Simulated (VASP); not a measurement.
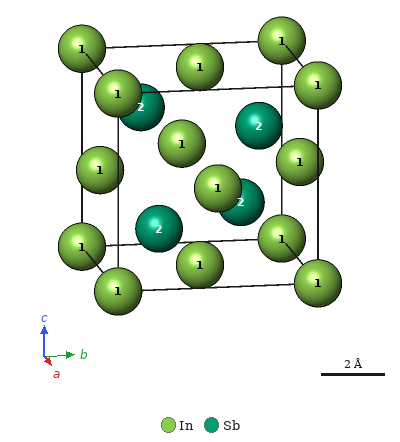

*The structure (spheres-only view of the cell 4 times as large as that of the calculation, set on its symmetry axes, seen slightly off an axis; atoms are numbered from 1 in the order of the input). An atom can appear more than once, as a periodic image.*

## Band-structure run, with input and output: InSb (part 1 of 2)

- system: InSb (F-43m, 2 atoms in the cell)
- method: Kohn-Sham DFT of a periodic cell, PBEsol, spin-orbit coupling, VASP PAW PBE potentials, recommended, no spin polarisation (VASP 6.6.1)

The structure was built on a prototype by a generator; it need not be a known phase.

### INCAR
```
  PREC = Accurate
  ENCUT = 520
  EDIFF = 1E-6
  ISMEAR = 0
  SIGMA = 0.03
  LREAL = F
  LASPH = T
  NELM = 80
  ALGO = Normal
  ISIF = 2
  LWAVE = F
  LCHARG = F
  MAGMOM = 0 0 0 0 0 0
  LORBIT = 11
  LSORBIT = T
  GGA_COMPAT = F
  GGA = PS
  NBANDS = 32
```

### KPOINTS
```
regular mesh
0
Gamma
  6 6 6
```

### KPOINTS_OPT
```
explicit points
159
Reciprocal
 0.0000000000  0.0000000000  0.0000000000 1
 0.0357142857  0.0000000000  0.0357142857 1
 0.0714285714  0.0000000000  0.0714285714 1
 0.1071428571  0.0000000000  0.1071428571 1
 0.1428571429  0.0000000000  0.1428571429 1
 0.1785714286  0.0000000000  0.1785714286 1
 0.2142857143  0.0000000000  0.2142857143 1
 0.2500000000  0.0000000000  0.2500000000 1
 0.2857142857  0.0000000000  0.2857142857 1
 0.3214285714  0.0000000000  0.3214285714 1
 0.3571428571  0.0000000000  0.3571428571 1
 0.3928571429  0.0000000000  0.3928571429 1
 0.4285714286  0.0000000000  0.4285714286 1
 0.4642857143  0.0000000000  0.4642857143 1
 0.5000000000  0.0000000000  0.5000000000 1
 0.5000000000  0.0000000000  0.5000000000 1
 0.5000000000  0.0178571429  0.5178571429 1
 0.5000000000  0.0357142857  0.5357142857 1
 0.5000000000  0.0535714286  0.5535714286 1
 0.5000000000  0.0714285714  0.5714285714 1
 0.5000000000  0.0892857143  0.5892857143 1
 0.5000000000  0.1071428571  0.6071428571 1
 0.5000000000  0.1250000000  0.6250000000 1
 0.5000000000  0.1428571429  0.6428571429 1
 0.5000000000  0.1607142857  0.6607142857 1
 0.5000000000  0.1785714286  0.6785714286 1
 0.5000000000  0.1964285714  0.6964285714 1
 0.5000000000  0.2142857143  0.7142857143 1
 0.5000000000  0.2321428571  0.7321428571 1
 0.5000000000  0.2500000000  0.7500000000 1
 0.5000000000  0.2500000000  0.7500000000 1
 0.4910714286  0.2589285714  0.7500000000 1
 0.4821428571  0.2678571429  0.7500000000 1
 0.4732142857  0.2767857143  0.7500000000 1
 0.4642857143  0.2857142857  0.7500000000 1
 0.4553571429  0.2946428571  0.7500000000 1
 0.4464285714  0.3035714286  0.7500000000 1
 0.4375000000  0.3125000000  0.7500000000 1
 0.4285714286  0.3214285714  0.7500000000 1
 0.4196428571  0.3303571429  0.7500000000 1
 0.4107142857  0.3392857143  0.7500000000 1
 0.4017857143  0.3482142857  0.7500000000 1
 0.3928571429  0.3571428571  0.7500000000 1
 0.3839285714  0.3660714286  0.7500000000 1
 0.3750000000  0.3750000000  0.7500000000 1
 0.3750000000  0.3750000000  0.7500000000 1
 0.3482142857  0.3482142857  0.6964285714 1
 0.3214285714  0.3214285714  0.6428571429 1
 0.2946428571  0.2946428571  0.5892857143 1
 0.2678571429  0.2678571429  0.5357142857 1
 0.2410714286  0.2410714286  0.4821428571 1
 0.2142857143  0.2142857143  0.4285714286 1
 0.1875000000  0.1875000000  0.3750000000 1
 0.1607142857  0.1607142857  0.3214285714 1
 0.1339285714  0.1339285714  0.2678571429 1
 0.1071428571  0.1071428571  0.2142857143 1
 0.0803571429  0.0803571429  0.1607142857 1
 0.0535714286  0.0535714286  0.1071428571 1
 0.0267857143  0.0267857143  0.0535714286 1
 0.0000000000  0.0000000000  0.0000000000 1
 0.0000000000  0.0000000000  0.0000000000 1
 0.0357142857  0.0357142857  0.0357142857 1
 0.0714285714  0.0714285714  0.0714285714 1
 0.1071428571  0.1071428571  0.1071428571 1
 0.1428571429  0.1428571429  0.1428571429 1
 0.1785714286  0.1785714286  0.1785714286 1
 0.2142857143  0.2142857143  0.2142857143 1
 0.2500000000  0.2500000000  0.2500000000 1
 0.2857142857  0.2857142857  0.2857142857 1
 0.3214285714  0.3214285714  0.3214285714 1
 0.3571428571  0.3571428571  0.3571428571 1
 0.3928571429  0.3928571429  0.3928571429 1
 0.4285714286  0.4285714286  0.4285714286 1
 0.4642857143  0.4642857143  0.4642857143 1
 0.5000000000  0.5000000000  0.5000000000 1
 0.5000000000  0.5000000000  0.5000000000 1
 0.5089285714  0.4821428571  0.5089285714 1
 0.5178571429  0.4642857143  0.5178571429 1
 0.5267857143  0.4464285714  0.5267857143 1
 0.5357142857  0.4285714286  0.5357142857 1
 0.5446428571  0.4107142857  0.5446428571 1
 0.5535714286  0.3928571429  0.5535714286 1
 0.5625000000  0.3750000000  0.5625000000 1
 0.5714285714  0.3571428571  0.5714285714 1
 0.5803571429  0.3392857143  0.5803571429 1
 0.5892857143  0.3214285714  0.5892857143 1
 0.5982142857  0.3035714286  0.5982142857 1
 0.6071428571  0.2857142857  0.6071428571 1
 0.6160714286  0.2678571429  0.6160714286 1
 0.6250000000  0.2500000000  0.6250000000 1
 0.6250000000  0.2500000000  0.6250000000 1
 0.6160714286  0.2500000000  0.6339285714 1
 0.6071428571  0.2500000000  0.6428571429 1
 0.5982142857  0.2500000000  0.6517857143 1
 0.5892857143  0.2500000000  0.6607142857 1
 0.5803571429  0.2500000000  0.6696428571 1
 0.5714285714  0.2500000000  0.6785714286 1
 0.5625000000  0.2500000000  0.6875000000 1
 0.5535714286  0.2500000000  0.6964285714 1
 0.5446428571  0.2500000000  0.7053571429 1
 0.5357142857  0.2500000000  0.7142857143 1
 0.5267857143  0.2500000000  0.7232142857 1
 0.5178571429  0.2500000000  0.7321428571 1
 0.5089285714  0.2500000000  0.7410714286 1
 0.5000000000  0.2500000000  0.7500000000 1
 0.5000000000  0.2500000000  0.7500000000 1
 0.5000000000  0.2678571429  0.7321428571 1
 0.5000000000  0.2857142857  0.7142857143 1
 0.5000000000  0.3035714286  0.6964285714 1
 0.5000000000  0.3214285714  0.6785714286 1
 0.5000000000  0.3392857143  0.6607142857 1
 0.5000000000  0.3571428571  0.6428571429 1
 0.5000000000  0.3750000000  0.6250000000 1
 0.5000000000  0.3928571429  0.6071428571 1
 0.5000000000  0.4107142857  0.5892857143 1
 0.5000000000  0.4285714286  0.5714285714 1
 0.5000000000  0.4464285714  0.5535714286 1
 0.5000000000  0.4642857143  0.5357142857 1
 0.5000000000  0.4821428571  0.5178571429 1
 0.5000000000  0.5000000000  0.5000000000 1
 0.5000000000  0.5000000000  0.5000000000 1
 0.4910714286  0.4910714286  0.5178571429 1
 0.4821428571  0.4821428571  0.5357142857 1
 0.4732142857  0.4732142857  0.5535714286 1
 0.4642857143  0.4642857143  0.5714285714 1
 0.4553571429  0.4553571429  0.5892857143 1
 0.4464285714  0.4464285714  0.6071428571 1
 0.4375000000  0.4375000000  0.6250000000 1
 0.4285714286  0.4285714286  0.6428571429 1
 0.4196428571  0.4196428571  0.6607142857 1
 0.4107142857  0.4107142857  0.6785714286 1
 0.4017857143  0.4017857143  0.6964285714 1
 0.3928571429  0.3928571429  0.7142857143 1
 0.3839285714  0.3839285714  0.7321428571 1
 0.3750000000  0.3750000000  0.7500000000 1
 0.6250000000  0.2500000000  0.6250000000 1
 0.6160714286  0.2321428571  0.6160714286 1
 0.6071428571  0.2142857143  0.6071428571 1
 0.5982142857  0.1964285714  0.5982142857 1
 0.5892857143  0.1785714286  0.5892857143 1
 0.5803571429  0.1607142857  0.5803571429 1
 0.5714285714  0.1428571429  0.5714285714 1
 0.5625000000  0.1250000000  0.5625000000 1
 0.5535714286  0.1071428571  0.5535714286 1
 0.5446428571  0.0892857143  0.5446428571 1
 0.5357142857  0.0714285714  0.5357142857 1
 0.5267857143  0.0535714286  0.5267857143 1
 0.5178571429  0.0357142857  0.5178571429 1
 0.5089285714  0.0178571429  0.5089285714 1
 0.5000000000  0.0000000000  0.5000000000 1
 0.0000000000  0.0000000000  0.0000000000 1
 0.3750000000  0.3750000000  0.7500000000 1
 0.5000000000  0.5000000000  0.5000000000 1
 0.6250000000  0.2500000000  0.6250000000 1
 0.5000000000  0.2500000000  0.7500000000 1
 0.5000000000  0.0000000000  0.5000000000 1
 0.4000000000  0.0000000000  0.4000000000 1
 0.4250000000  0.0000000000  0.4250000000 1
 0.4500000000  0.0000000000  0.4500000000 1
```

### POSCAR
```
InSb                                    
1.0
    0.0000000000      3.2603245817      3.2603245817
    3.2603245817      0.0000000000      3.2603245817
    3.2603245817      3.2603245817      0.0000000000
  In              Sb            
     1     1
Direct
     0.0000000000000000    0.0000000000000000    0.0000000000000000
     0.2500000000000000    0.2500000000000000    0.2500000000000000
```

Launched with:
```bash
cat potpaw_PBE.64/In_d/POTCAR potpaw_PBE.64/Sb/POTCAR > POTCAR
mpirun -np 1 vasp_ncl > vasp.out
```

### OSZICAR
```
N       E                     dE             d eps       ncg     rms          rms(c)
DAV:   1     0.150404683543E+03    0.15040E+03   -0.74497E+03  1416   0.113E+03
DAV:   2     0.675429130734E+01   -0.14365E+03   -0.13781E+03  1464   0.319E+02
DAV:   3    -0.731664989973E+01   -0.14071E+02   -0.13890E+02  1728   0.110E+02
DAV:   4    -0.789125284419E+01   -0.57460E+00   -0.57364E+00  1672   0.239E+01
DAV:   5    -0.792713154962E+01   -0.35879E-01   -0.35874E-01  2224   0.544E+00    0.427E+00
DAV:   6    -0.780296134040E+01    0.12417E+00   -0.15904E-01  2048   0.691E+00    0.241E+00
DAV:   7    -0.778132221022E+01    0.21639E-01   -0.71942E-02  2136   0.239E+00    0.132E+00
DAV:   8    -0.778017679426E+01    0.11454E-02   -0.36325E-03  1696   0.442E-01    0.539E-01
DAV:   9    -0.778011201876E+01    0.64775E-04   -0.24629E-03  1936   0.644E-01    0.161E-01
DAV:  10    -0.778029437157E+01   -0.18235E-03   -0.27199E-04  1704   0.223E-01    0.505E-02
[... 64 further cycles ...]
DAV:   9    -0.212434370413E+04   -0.30916E-06     1216
       N       E                     dE             ncg
DAV:   1     0.892820761767E+04   -0.23347E+04      320
DAV:   2     0.821418732240E+04   -0.71402E+03      328
DAV:   3     0.814390918631E+04   -0.70278E+02      408
DAV:   4     0.814124478380E+04   -0.26644E+01      416
DAV:   5     0.814106642885E+04   -0.17835E+00      512
DAV:   6     0.814106512855E+04   -0.13003E-02      440
DAV:   7     0.814106504880E+04   -0.79748E-04      480
DAV:   8     0.814106504657E+04   -0.22295E-05      464
DAV:   9     0.814106504652E+04   -0.48534E-07      272
```

### Parts of OUTCAR
```
PREC = Accurate
   ENCUT = 520
   EDIFF = 1E-6
   ISMEAR = 0
   LREAL = F
   LASPH = T
   NELM = 80
   ISIF = 2
   LORBIT = 11
   LSORBIT = T
   GGA = PS

 ion  position               nearest neighbor table
   1  0.000  0.000  0.000-   2 2.82   2 2.82   2 2.82   2 2.82
   2  0.250  0.250  0.250-   1 2.82   1 2.82   1 2.82   1 2.82

  LATTYP: Found a face centered cubic cell.
 ALAT       =     6.5206491634

  Lattice vectors:

 A1 = (   0.0000000000,   3.2603245817,   3.2603245817)
 A2 = (   3.2603245817,   0.0000000000,   3.2603245817)
 A3 = (   3.2603245817,   3.2603245817,   0.0000000000)

Analysis of symmetry for initial positions (statically):
=====================================================================
 Subroutine PRICEL returns:
 Original cell was already a primitive cell.

 Routine SETGRP: Setting up the symmetry group for a
 face centered cubic supercell.

 Subroutine GETGRP returns: Found 24 space group operations
 (whereof 24 operations were pure point group operations)
 out of a pool of 48 trial point group operations.

The static configuration has the point symmetry T_d .

Analysis of symmetry for dynamics (positions and initial velocities):
=====================================================================
 Subroutine PRICEL returns:
 Original cell was already a primitive cell.

 Routine SETGRP: Setting up the symmetry group for a
 face centered cubic supercell.

 Subroutine GETGRP returns: Found 24 space group operations
 (whereof 24 operations were pure point group operations)
 out of a pool of 48 trial point group operations.

The dynamic configuration has the point symmetry T_d .

Analysis of structural, dynamic, and magnetic symmetry:
=====================================================================
 Subroutine PRICEL returns:
 Original cell was already a primitive cell.

 Routine SETGRP: Setting up the symmetry group for a
 face centered cubic supercell.

 Subroutine GETGRP returns: Found 24 space group operations
 (whereof 24 operations were pure point group operations)
 out of a pool of 48 trial point group operations.

The overall configuration has the point symmetry T_d .

 Subroutine INISYM returns: Found 24 space group operations
 (whereof 24 operations are pure point group operations),
 and found     1 'primitive' translations

----------------------------------------------------------------------------------------

                                     Primitive cell

  volume of cell :      69.3127

  direct lattice vectors                    reciprocal lattice vectors
     0.000000000  3.260324582  3.260324582    -0.153358964  0.153358964  0.153358964
     3.260324582  0.000000000  3.260324582     0.153358964 -0.153358964  0.153358964
     3.260324582  3.260324582  0.000000000     0.153358964  0.153358964 -0.153358964

  length of vectors
     4.610795241  4.610795241  4.610795241     0.265625517  0.265625517  0.265625517

  position of ions in fractional coordinates (direct lattice)
     0.000000000  0.000000000  0.000000000
     0.250000000  0.250000000  0.250000000

  ion indices of the primitive-cell ions
   primitive index   ion index
                 1           1
                 2           2

----------------------------------------------------------------------------------------

 KPOINTS: regular mesh

Automatic generation of k-mesh.
 Grid dimensions read from file:
 generate k-points for:    6    6    6

 Generating k-lattice:

  Cartesian coordinates                     Fractional coordinates (reciprocal lattice)
    -0.025559827  0.025559827  0.025559827     0.166666667  0.000000000  0.000000000
     0.025559827 -0.025559827  0.025559827     0.000000000  0.166666667  0.000000000
     0.025559827  0.025559827 -0.025559827     0.000000000  0.000000000  0.166666667

  Length of vectors
     0.044270920  0.044270920  0.044270920

  Shift w.r.t. Gamma in fractional coordinates (k-lattice)
     0.000000000  0.000000000  0.000000000

 Subroutine IBZKPT returns following result:
 ===========================================

 Found     22 irreducible k-points:

 Following reciprocal coordinates:
            Coordinates               Weight
  0.000000  0.000000  0.000000      1.000000
  0.166667  0.000000  0.000000      4.000000
 -0.166667  0.000000  0.000000      4.000000
  0.333333  0.000000  0.000000      4.000000
 -0.333333  0.000000  0.000000      4.000000
  0.500000  0.000000  0.000000      4.000000
  0.166667  0.166667  0.000000      6.000000
  0.333333  0.166667  0.000000     12.000000
 -0.333333 -0.166667  0.000000     12.000000
  0.500000  0.166667  0.000000     12.000000
  0.500000 -0.166667  0.000000     12.000000
 -0.333333  0.166667  0.000000     12.000000
  0.333333 -0.166667  0.000000     12.000000
 -0.166667  0.166667  0.000000     12.000000
  0.333333  0.333333  0.000000      6.000000
  0.500000  0.333333  0.000000     12.000000
  0.500000 -0.333333  0.000000     12.000000
 -0.333333  0.333333  0.000000     12.000000
  0.500000  0.500000  0.000000      3.000000
  0.500000  0.333333  0.166667     24.000000
 -0.333333  0.333333  0.166667     24.000000
 -0.333333  0.500000  0.166667     12.000000
```

The PBEsol band structure with spin-orbit coupling behind this (2 atoms in its input) took 6 min (wall time) on one MPI rank of Intel Xeon Platinum 8488C (Sapphire Rapids). The host was shared with other jobs.
